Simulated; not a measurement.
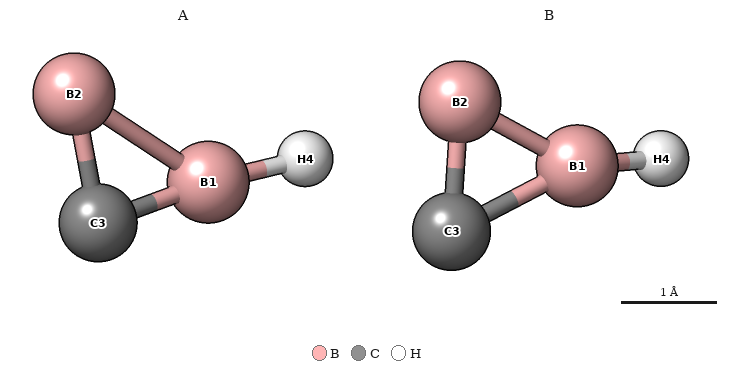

Two geometries of CHB₂ (multiplicity 2), drawn at one scale. One is the start of a relaxation, the other its converged end. Style: ball-and-stick. Shown at a tilt.

All numbers below come from an electronic-structure code, UKS PBE-D4/def2-SVP. (force threshold 0.03 eV/Å; at most 250 steps)

**Which of the two is the end point?**

Structure A is the relaxed one. It is one of the separated reactants of a reaction. The energy falls by 0.925 eV in 5 geometry steps. The largest force component goes from 3.2 to 0.026 eV/Å. The atom that moves furthest after the best rigid fit is B2 (0.26 Å). By element the largest moves are B 0.26 Å, C 0.16 Å, H 0.11 Å. Among the contacts that change: B1–B2 1.528 → 1.901 Å, B1–C3 1.580 → 1.395 Å, B1–H4 1.150 → 1.198 Å, B2–C3 1.368 → 1.398 Å. Bond angles that change, for instance: B1–C3–B2 61.9° → 85.8°, C3–B1–H4 151.7° → 174.0°, B1–B2–C3 65.8° → 47.0°.

Cost: the run behind this (4 atoms in its input) needed 4.4 s of wall time on 2 threads of Arm Neoverse V1. Launch command: `dft run in.yaml --threads 2 --pin off --events-out ev --progress --plain --max-ram 4352MiB`. The host was shared with other jobs. The program was a development build.
